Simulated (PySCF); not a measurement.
**NMR shielding calculation of C$_{5}$H$_{4}$O$_{2}$S**

The run: NMR shielding calculation of C$_{5}$H$_{4}$O$_{2}$S, SMILES O=COc1cccs1. Method and program: GIAO PBE0/pcSseg-1 NMR shielding, non-relativistic, gas phase (PySCF 2.14.0).

The geometry comes from this level: GFN2-xTB. It belongs to a series of runs on one base structure; here: PBE0/pcSseg-1; aux def2-qzvpp-jkfit. Figures and captions count atoms from 1; the log counts them from 0 in places.

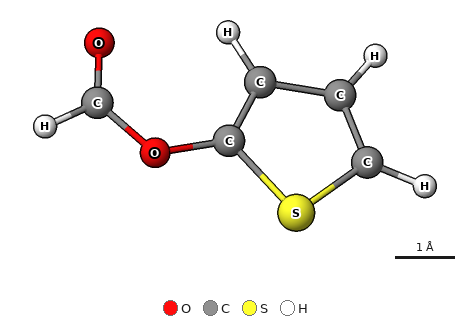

*The structure (ball-and-stick view, seen at a tilt).*

Input file:
```
{"job": {"kind": "nmr", "xc": "PBE0", "basis": "pcSseg-1", "pop": false, "scf": {"aux": "def2-qzvpp-jkfit"}}, "charge": 0, "multiplicity": 1}
O      2.337239     1.069523     1.030316
C      2.507959    -0.035690     0.613196
O      1.616214    -0.844158     0.051380
C      0.304057    -0.482089    -0.127561
C     -0.374973     0.655672     0.179625
C     -1.734923     0.568384    -0.199252
C     -2.052470    -0.615710    -0.777392
S     -0.701326    -1.677501    -0.882968
H      3.471176    -0.572575     0.631409
H      0.070108     1.511579     0.651205
H     -2.440655     1.363876    -0.042963
H     -3.001208    -0.941997    -1.153022
```

The first line tells a small driver script what to run in PySCF; the rest is the geometry in Å.

Launch command:
```bash
OMP_NUM_THREADS=1 python <driver script> task.json out
```

Log:
```
final grid: 111696 points
cycle   1  E = -740.8249043833  dE =  1.771e+00  |g| = 8.805e-01  |ddm| = 3.534e+00
cycle   2  E = -740.3953660705  dE =  4.295e-01  |g| = 1.710e+00  |ddm| = 1.645e+00
cycle   3  E = -740.9628749190  dE = -5.675e-01  |g| = 2.827e-01  |ddm| = 1.263e+00
cycle   4  E = -740.9766448014  dE = -1.377e-02  |g| = 8.585e-02  |ddm| = 2.428e-01
cycle   5  E = -740.9778321250  dE = -1.187e-03  |g| = 1.763e-02  |ddm| = 5.531e-02
cycle   6  E = -740.9778888689  dE = -5.674e-05  |g| = 7.812e-03  |ddm| = 1.921e-02
cycle   7  E = -740.9779030808  dE = -1.421e-05  |g| = 2.609e-03  |ddm| = 8.664e-03
cycle   8  E = -740.9779046966  dE = -1.616e-06  |g| = 4.837e-04  |ddm| = 2.659e-03
cycle   9  E = -740.9779047443  dE = -4.764e-08  |g| = 1.976e-04  |ddm| = 6.475e-04
cycle  10  E = -740.9779047535  dE = -9.207e-09  |g| = 4.649e-05  |ddm| = 2.112e-04
cycle  11  E = -740.9779047539  dE = -3.865e-10  |g| = 2.641e-05  |ddm| = 7.232e-05
converged SCF energy = -740.9779047539

GIAO shielding tensors (ppm)
atom      isotropic    diamagn.    paramagn.     s11        s22        s33       span
  0 O     -120.415     402.555    -522.970   -420.477   -228.130    287.362    707.839
  1 C       26.365     243.846    -217.481    -80.338     71.886     87.548    167.886
  2 O       98.102     399.734    -301.632    -86.993    143.303    237.996    324.989
  3 C       22.929     257.107    -234.178    -44.528     36.668     76.648    121.177
  4 C       67.002     254.761    -187.760      3.365     42.686    154.954    151.589
  5 C       56.770     252.968    -196.198    -27.345     46.159    151.496    178.842
  6 C       63.850     261.547    -197.698    -30.120     73.879    147.790    177.911
  7 S      300.554    1056.095    -755.541    184.599    329.325    387.738    203.139
  8 H       23.533      24.965      -1.432     18.298     24.055     28.246      9.948
  9 H       23.591      32.763      -9.172     18.046     25.598     27.130      9.084
 10 H       24.683      30.622      -5.940     21.581     24.562     27.905      6.325
 11 H       24.987      30.526      -5.539     21.823     25.346     27.791      5.969
```

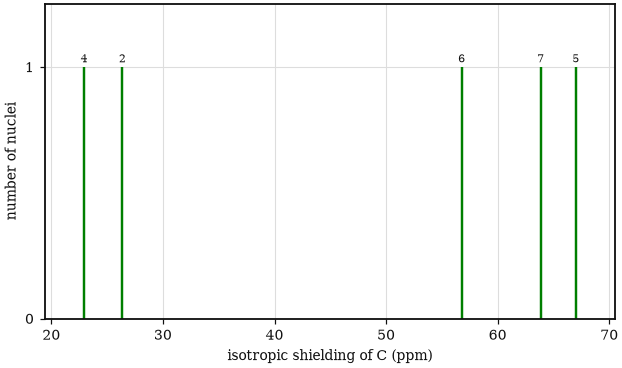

*Isotropic shieldings of the carbon nuclei in this fixed geometry, labelled by atom number; shielding grows to the right, so chemical shift grows to the left.*

The least shielded is C4 (22.9 ppm), the most shielded C5 (67.0 ppm).

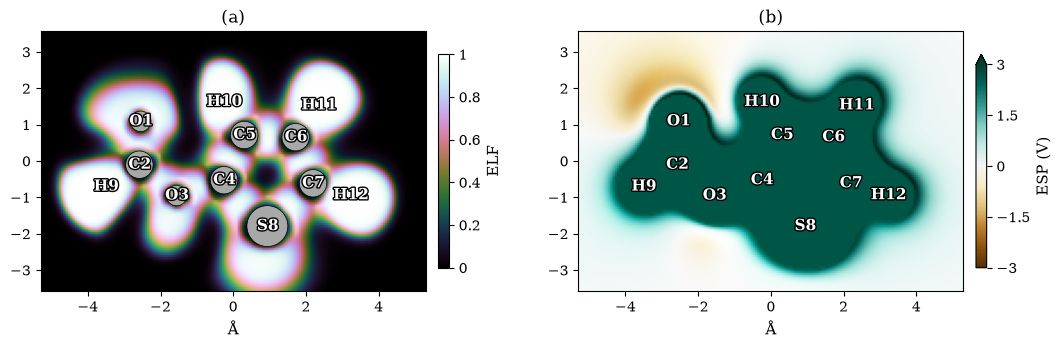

*(a) electron localisation function; (b) electrostatic potential on the molecular plane. Grey discs, where drawn, cover atomic cores.*

The section cuts through O, C, S and H sites. C–O (1.19 Å): the ELF peaks at about 0.85 between the atoms; a multiple bond by its length, whose ELF region spreads away from the axis. C–C (1.36 Å): the ELF peaks at about 0.95 between the atoms; a double or triple bond. C–S (1.72 Å): the ELF peaks at about 0.90 between the atoms, which marks a covalent bond. C–O (1.33 Å): the ELF peaks at about 0.85 between the atoms (a shared but strongly polarised pair).

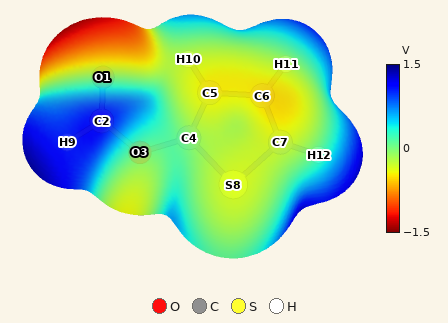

*The electrostatic potential painted on the density surface at 0.002 e/bohr³, seen at a tilt; the colour scale runs from red (negative) to blue (positive).*

A positive charge is drawn to the negative regions and a negative charge to the positive ones. Its dipole moment is 1.33 D.

Key numbers:

- outcome: converged
- total energy: −740.977905 hartree
- HOMO: −6.87 eV
- LUMO: −0.95 eV
- dipole moment: 1.33 D
- isotropic shielding, O: −120.4 to 98.1 ppm
- isotropic shielding, C: 22.9 to 67.0 ppm
- isotropic shielding, S: 300.6 ppm
- isotropic shielding, H: 23.5 to 25.0 ppm
- hardware: 1 CPU thread, shared host
- wall time: 13 s
- peak memory: 0.67 GiB

Remarks:

Settings chosen away from the usual ones: PBE0/pcSseg-1; aux def2-qzvpp-jkfit.

Hardware: one thread of AMD EPYC 9R45. The machine was shared with other jobs.
